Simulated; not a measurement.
## Geometry relaxation of Ga₄P₄S (part 1 of 4)

System: Ga₄P₄S (slab, 9 atoms in the cell).
Method: DFT PBE+D3(BJ), scalar-relativistic, plane waves, PAW, PAW set soft_1, spin-polarised.

The input holds or restrains some coordinates. Forces given for the steps count only the free coordinates. Figures and captions count atoms from 1; the log counts them from 0 in places.

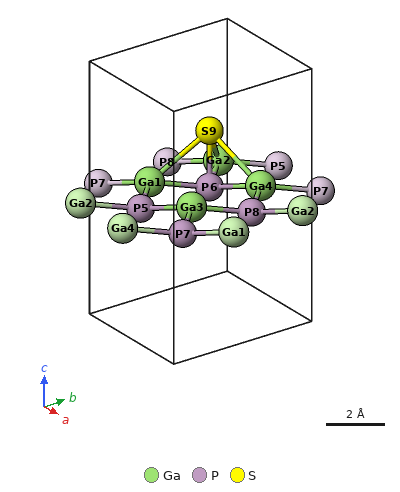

Fig. 1: The input geometry (ball-and-stick view of the cell of the calculation, with the vacuum cut short, seen slightly off an axis; neighbours outside the cell are drawn fainter; atoms are numbered from 1 in the order of the input). An atom can appear more than once, as a periodic image. Near neighbours in the periodic cell (some may lie outside the picture): Ga has 3 P at 2.28 Å and 1 S at 2.76 Å; Ga has 3 P at 2.28 Å; P has 3 Ga at 2.28 Å; P has 3 Ga at 2.28 Å and 1 S at 2.01 Å; S has 3 Ga at 2.76 Å and 1 P at 2.01 Å.

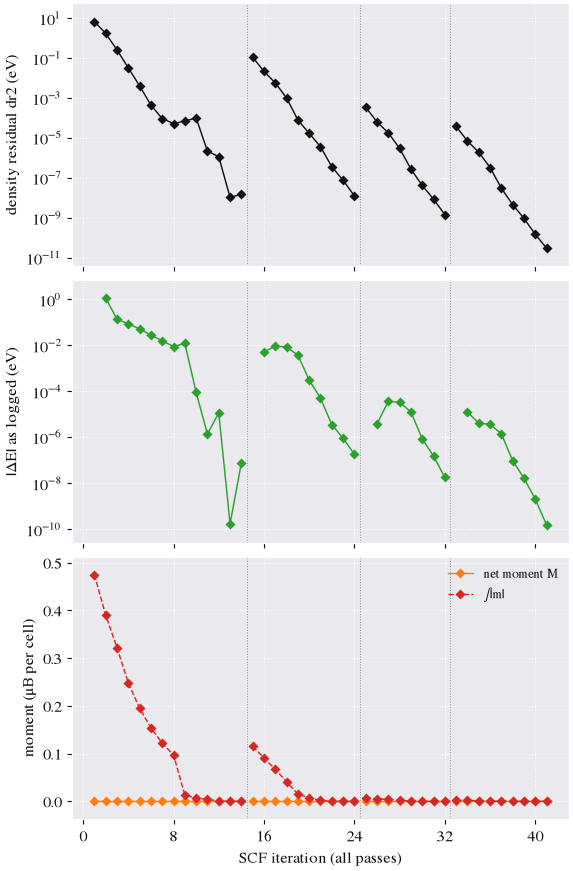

Fig. 2: Convergence of the self-consistent field: density residual dr2, size of the energy change and magnetic moment against the SCF iteration. The dotted lines part the SCF passes of the relaxation: geometry steps, rejected trials and re-solves on a re-selected basis. The passes take 14, 10, 8 and 9 iterations. The net moment stays at 0.0 μB per cell, and ∫|m| falls to zero.

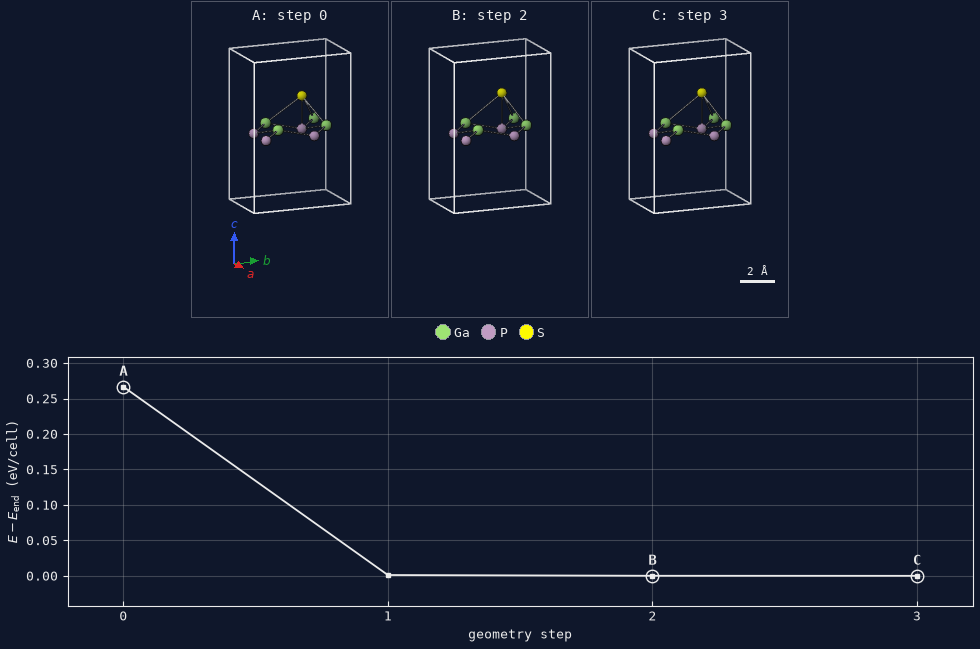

Fig. 3: Frames of the restrained relaxation (ball-and-stick view of the cell of the calculation, with the vacuum cut short, seen slightly off an axis) above the curves, on which the letters mark them (the first geometry is step 0 here and step 1 in the log).

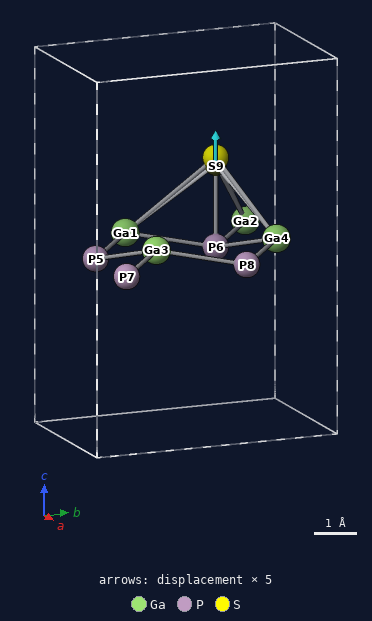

Fig. 4: Start (faint) and end (solid) with the displacements as teal arrows, magnified 5 times (ball-and-stick view of the cell of the calculation, with the vacuum cut short, seen slightly off an axis). Over 3 geometry steps the energy falls by 0.267 eV per cell of the calculation. Largest force component: 3.4 eV/Å at the start, 0.00058 eV/Å at the end. The atom that moves furthest is S9 (0.17 Å). Ga and P stay in place. The lattice vectors keep their values. Among the contacts that change: P6–S9 2.012 → 2.184 Å, Ga1–S9 2.762 → 2.867 Å. Among the angles that change: Ga1–S9–Ga2 89.3° → 85.2°, P6–Ga4–S9 45.8° → 48.6°, Ga1–S9–P6 54.2° → 51.4°. (Atoms are counted from 1 in the order of the input.)

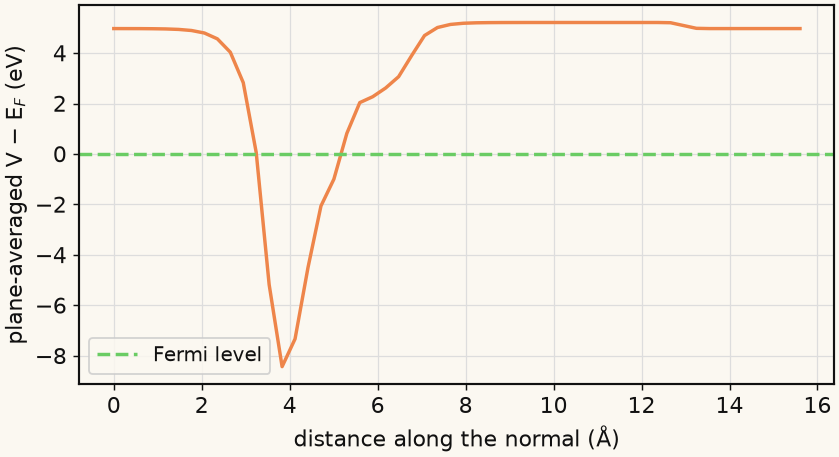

Fig. 5: Plane average of the electrostatic potential energy of an electron across the cell, from the Fermi level. The vacuum level lies 5.21 eV above the Fermi level on the upper side and 4.97 eV on the lower.

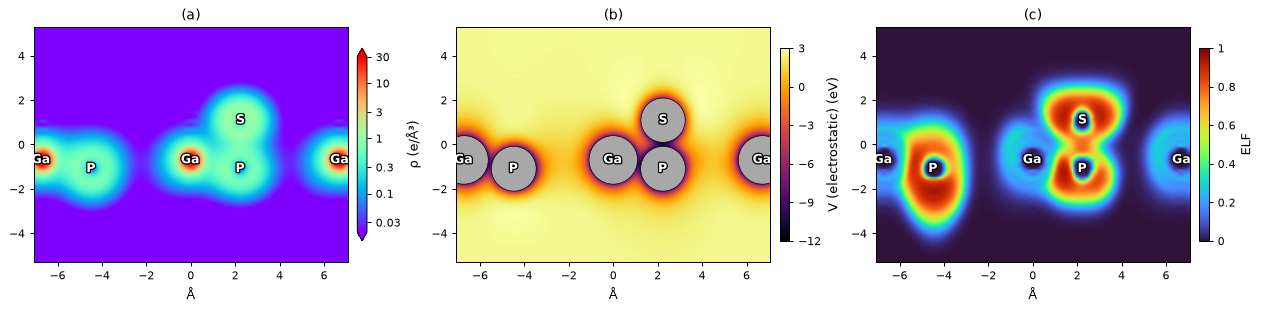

Fig. 6: (a) valence charge density (pseudo); (b) electrostatic potential (local pseudopotential plus Hartree) felt by an electron; (c) ELF on the (110) plane of the calculation cell, a cut from vacuum to vacuum. Grey discs, where drawn, cover atomic cores. The section cuts through Ga, P and S sites. P–S (2.18 Å): the density is about 0.76 e/Å³ at the midpoint; the ELF peaks at about 0.80 between the atoms, which marks a shared electron pair. Ga–P (2.28 Å): ρ at the midpoint is about 0.61 e/Å³; the ELF is about 0.75 at the midpoint. Ga–S (2.87 Å): ρ at the midpoint is about 0.24 e/Å³; the ELF peaks at about 0.80 in the valence shell of S, 0.8 Å from its nucleus, and drops to about 0.20 between the two atoms. The density dies away to nearly zero in the vacuum. The strong features right at Ga lie inside the PAW spheres (semicore, d or f shells) and say nothing about bonding. Core electrons are frozen (PAW), so the fields are smoothed inside the atomic spheres.

The input that produced these results follows, with the program's output.

## Input
```yaml
crystal:
  lattice:
    - [7.7624158329, 0.0, 0.0]
    - [-3.8812079164, 6.722449306, 0.0]
    - [0.0, 0.0, 15.8968054059]
  atoms:
    - { symbol: Ga, position: [0.1666666667, 0.3333333333, 0.2765842126] }
    - { symbol: Ga, position: [0.1666666667, 0.8333333333, 0.2765842126] }
    - { symbol: Ga, position: [0.6666666667, 0.3333333333, 0.2765842126] }
    - { symbol: Ga, position: [0.6666666667, 0.8333333333, 0.2765842126] }
    - { symbol: P, position: [0.3333333333, 0.1666666667, 0.2516228826] }
    - { symbol: P, position: [0.3333333333, 0.6666666667, 0.2516228826] }
    - { symbol: P, position: [0.8333333333, 0.1666666667, 0.2516228826] }
    - { symbol: P, position: [0.8333333333, 0.6666666667, 0.2516228826] }
    - { symbol: S, position: [0.3333333333, 0.6666666667, 0.3781657777], spin: 2.0 }
basis:
  ecutwfc: 420
kpoints:
  mp_grid: { grid: [6, 6, 1] }
hamiltonian:
  xc: pbe
  pseudopotentials: { kind: paw, paw: { folder: soft_1 } }
  dispersion: d3bj
scf:
  occupations: { method: gaussian, width: 0.05 }
output:
  forces: true
  eigenvalues: true
  populations: true
  write_density: true
  write_potential: true
  elf: true
  volumetric_format: npy
magnetization:
  spin_polarized: true
relax:
  adjacent_minimum: "off"
  f_tol: 0.025
  max_steps: 16
  constraints: [{ sites: [0, 1, 2, 3, 4, 5, 6, 7] }, { sites: [8], fix: xy }]
efield:
  axis: 3
  dipole_correction: true
  ramp_width: 0.04
```

Launched with:
```bash
dft run input.yaml --threads 2 --pin off --max-ram 6144MiB --backend cpu --events-out ev --progress --plain --runs-dir out
```

## Log
```
Engine: dft, x86_64-unknown-linux-gnu
Pseudopotentials: kind: paw
Pseudopotential: Ga, paw, valence charge 13, recommended cutoff 420 eV (normal), [file]
Pseudopotential: P, paw, valence charge 5, recommended cutoff 420 eV (normal), [file]
Pseudopotential: S, paw, valence charge 6, recommended cutoff 420 eV (normal), [file]
Functional definition: PBE
  parameter kappa = 0.804
  parameter beta = 0.06672455060314922
  exchange = pbe_x(kappa = kappa, mu = beta*pi^2/3)
  correlation = pbe_c(beta = beta)
Crystal: 9 atoms, lattice volume = 829.534 Å³
Basis set: ecut = 420 eV, 16223 PW (Γ), exchange–correlation on 108×108×216 points (8 copies of the dense FFT grid, shifted against one another)
Bands: 49, of which v1, the nominal top of the filled ones, is band 39 counted from 1 (38 counted from 0)
Symmetry: 6 space group operations
k-points: 7 of 36 (time reversal used)
Non-local potential: Ga, projectors of the file, l = 0: 2, l = 1: 2, l = 2: 3, l = 3: 1
Non-local potential: P, projectors of the file, l = 0: 2, l = 1: 2, l = 2: 1
Non-local potential: S, projectors of the file, l = 0: 2, l = 1: 2, l = 2: 1
PAW form: soft (Blöchl's): semilocal exchange-correlation on the pseudo side does not see the compensation charge
PAW one-centre angular grid: Ga, 590 points (default); XC on 64 Gauss nodes
PAW one-centre angular grid: P, 110 points (default); XC on 64 Gauss nodes
PAW one-centre angular grid: S, 110 points (default); XC on 64 Gauss nodes
Initial density: superposition of atomic densities (neutral atoms: chi_scale 0, normalization atom)
Starting moments: Σ|m| = 2 μB on 1 of 9 sites
Initial wavefunctions: pseudopotential atomic-orbital guess
Functional: x = pbe(κ = 0.804, μ = 0.2195149727645171), c = pbe(β = 0.06672455060314922)
```

Time and hardware: the PBE+D3(BJ) relaxation behind this (9 atoms in its input) needed 87 s (wall time) on 2 threads of Intel Xeon 6975P-C (Granite Rapids), with a peak memory of 1.3 GiB. The host was shared, and the program was a development build.
